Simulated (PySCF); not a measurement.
## Electronic structure of C4H6F2O2Si in real space

```xyz
15

O     2.8230    0.5185   -1.1492
C     2.3074    0.9229   -0.1390
O     2.8864    1.8416    0.6383
Si    0.6221    0.3624    0.5997
F     1.0055   -0.7311    1.7289
C    -0.4058   -0.5322   -0.7277
C    -1.5690   -1.2384   -0.1178
C    -2.7787   -0.7207   -0.0104
F    -3.0651    0.5136   -0.4762
H     3.7567    2.1037    0.2875
H    -0.0088    1.4406    1.3370
H    -0.7629    0.1917   -1.4607
H     0.2270   -1.2503   -1.2528
H    -1.3999   -2.2212    0.2906
H    -3.6424   -1.1932    0.4299
```

Geometry: GFN2-xTB.

Computed with CAM-B3LYP/def2-SVPD, SCF density, gas phase (PySCF).

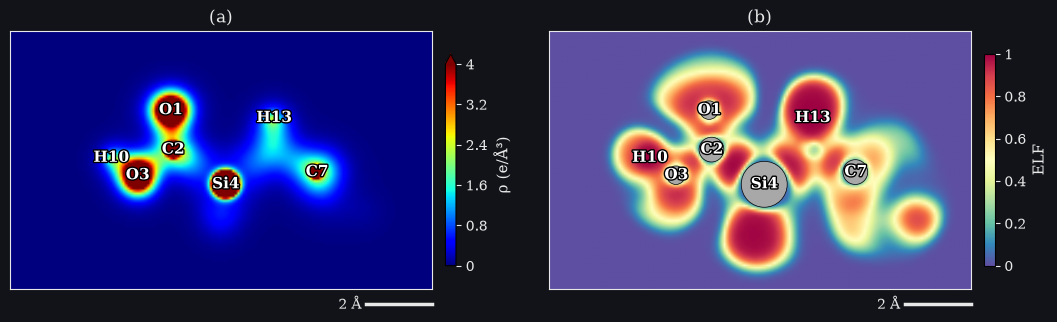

Figure 1. (a) total electron density; (b) ELF on the plane of atoms O1, C2 and O3. Grey discs cover the atomic cores in the ELF map.

### What does the map show?

The plane passes through O, C, Si and H nuclei.
C–O (1.20 Å): ρ is about 3.4 e/Å³ halfway; the ELF peaks at about 0.85 between the atoms: a short, multiple covalent bond.
C–Si (1.92 Å): ρ at the midpoint is about 0.95 e/Å³; the ELF peaks at about 1 between the atoms; localised, covalent bonding.
O–H (0.97 Å): ρ at the midpoint is about 3.7 e/Å³; the ELF climbs to about 1 towards the hydrogen, as it does in any bond to H: a covalent bond by its length.
C–O (1.34 Å): the density is about 2.5 e/Å³ at the midpoint; the ELF peaks at about 0.90 between the atoms, as expected for a shared but strongly polarised pair.
The ELF also peaks beside O3 and O1, away from the bonds: lone-pair regions.

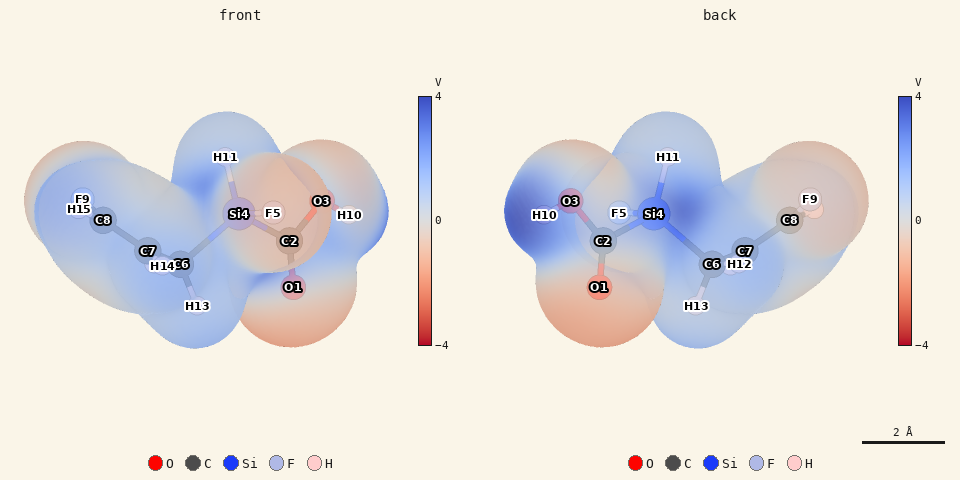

Figure 2. The molecular electrostatic potential painted on the density surface at 0.004 e/bohr³, seen from the front and from behind; red is negative and blue positive.

### Where is the surface potential most negative and most positive?

The most negative region (about −1.5 V) lies over O1, the most positive (about +3.7 V) over H10. O1 is a likely acceptor of a hydrogen bond.

The TDDFT CAM-B3LYP/def2-SVPD run behind this (15 atoms in its input) took 86 s (wall time) on one thread of Arm Neoverse V2, with a peak memory of 1.1 GiB. The host was shared, so the time is rough.
